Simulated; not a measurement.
SiHOCl: several calculations on one system

### Relaxation

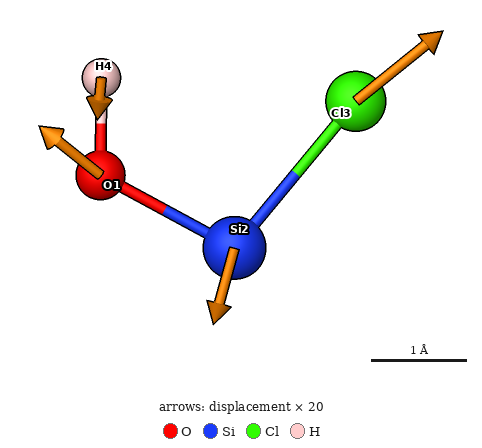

A relaxation of SiHOCl. The starting structure is drawn; orange arrows show the displacements, 20 times their true length. The two geometries are superimposed by the best rigid fit.

The picture is a ball-and-stick view, seen at a tilt.

The run was meant to prepare an end point of a later path (torsion) calculation, from a guessed geometry; whether the relaxed structure still is that end point isn't judged here.

Computed with RKS LDA/def2-SVP. (no spin polarisation; force threshold 0.015 eV/Å; at most 40 steps)

> Which element moves most?

Chlorine: up to 0.060 Å, against 0.044 Å for oxygen.

> What did the optimiser do to the structure, and how much energy did it gain?

After 4 geometry steps the energy has fallen by 0.174 eV. The largest force component goes from 2.5 to 0.006 eV/Å. The largest move after the best rigid fit is that of Cl3, 0.060 Å. By element the largest moves are Cl 0.060 Å, O 0.044 Å, Si 0.043 Å, H 0.024 Å. Near-neighbour distances that change, for instance: Si2–Cl3 2.021 → 2.118 Å, O1–Si2 1.605 → 1.657 Å, O1–H4 1.027 → 0.981 Å.

### Relaxation

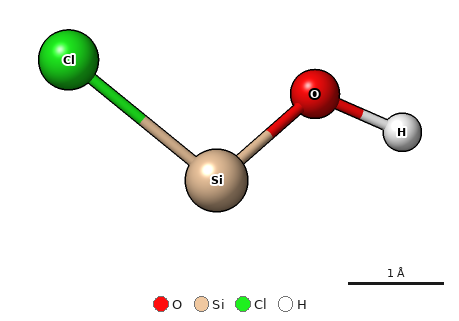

Starting structure of SiHOCl. The picture is a ball-and-stick view, seen at a tilt.

The run was meant to prepare an end point of a later path (torsion) calculation, from a guessed geometry; whether the relaxed structure still is that end point isn't judged here.

Computed with RKS LDA/def2-SVP.

Input
```yaml
crystal:
  periodic: [false, false, false]
  atoms:
    - { symbol: O, position_ang: [-0.9172, 0.413, -0.2942] }
    - { symbol: Si, position_ang: [-0.4125, -0.7831, 0.6489] }
    - { symbol: Cl, position_ang: [-2.16549, -1.48742, 1.36644] }
    - { symbol: H, position_ang: [-0.204, 0.9781, -0.7711] }
basis:
  gaussian: { orbitals: def2-SVP }
hamiltonian:
  xc: lda
relax:
  f_tol: 0.015
  max_steps: 40
```

Command:
```bash
dft run input.yaml --threads 1 --pin off --max-ram 2048MiB --backend cpu --events-out ev --progress --plain --runs-dir out
```

### What does the optimiser find from here?

Si2 moves most after the best rigid fit: 0.054 Å. Largest moves by element: Si 0.054 Å, O 0.041 Å, H 0.036 Å, Cl 0.027 Å. Near-neighbour distances that change, for instance: Si2–Cl3 2.021 → 2.086 Å, O1–Si2 1.605 → 1.666 Å, O1–H4 1.027 → 0.978 Å. Bond angles that change, for instance: Si2–O1–H4 117.7° → 113.4°, O1–Si2–Cl3 101.3° → 98.3°. Over 7 geometry steps the energy falls by 3.79 kcal/mol. The largest force component goes from 2.7 to 0.0015 eV/Å.

History of the run:

```csv
step,"E − E(0), kcal/mol","largest force component, eV/Å"
0,0.00,2.6988
1,-3.16,1.1918
2,-3.60,0.3863
3,-3.74,0.1818
4,-3.77,0.0931
5,-3.78,0.0660
6,-3.79,0.0300
7,-3.79,0.0015
```

Final geometry:

```xyz
4

O    -0.9286    0.4504   -0.3048
Si   -0.3592   -0.7880    0.6533
Cl   -2.1917   -1.4889    1.3626
H    -0.2197    0.9470   -0.7610
```

After the run, drawn alike:

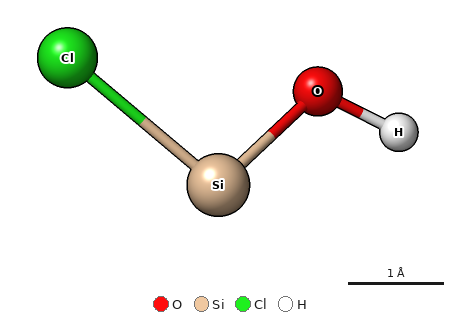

### Path

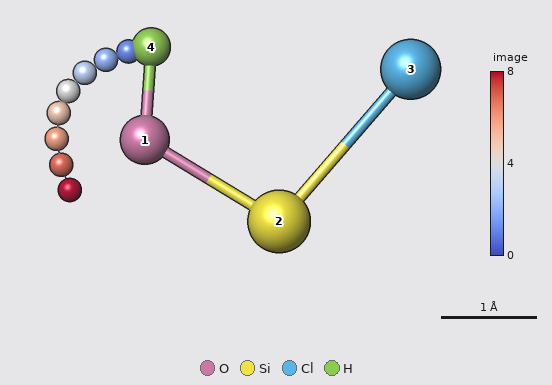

NEB run on SiHOCl. Images are numbered from 0 (start) to 8 (end). The start is drawn whole; smaller spheres mark the moving atoms (H) in the later images, joined by lines and coloured by the number of the image. Style: ball-and-stick. Shown face on.

Level of theory: RKS LDA/def2-SVP. Set-up: 7 movable images; climbing image; force threshold 0.03 eV/Å; iteration limit 60; starting path through a guess of the saddle point.

Q: What moves, how far, and at what cost in energy?

A: The motion is an in-plane inversion: the angle Si2–O1–H4 opens from 117° to 169° on the way and closes on the other side (113° at the end). No bond forms or breaks between the ends. Among the angles between lasting bonds that change up to the highest image: Si2–O1–H4 117.4° → 167.4°, O1–Si2–Cl3 99.5° → 101.7°. Forward barrier 6.9 kcal/mol, backward barrier 4.9 kcal/mol, with image 5 at the top; the reaction energy is +2.0 kcal/mol. The band converged in 29 iterations, with a climbing image at the top.

Cost: 2.5 min on 1 thread of Intel(R) Xeon(R) Processor @ 2.70GHz, with other jobs on the host, peak memory 0.11 GiB.
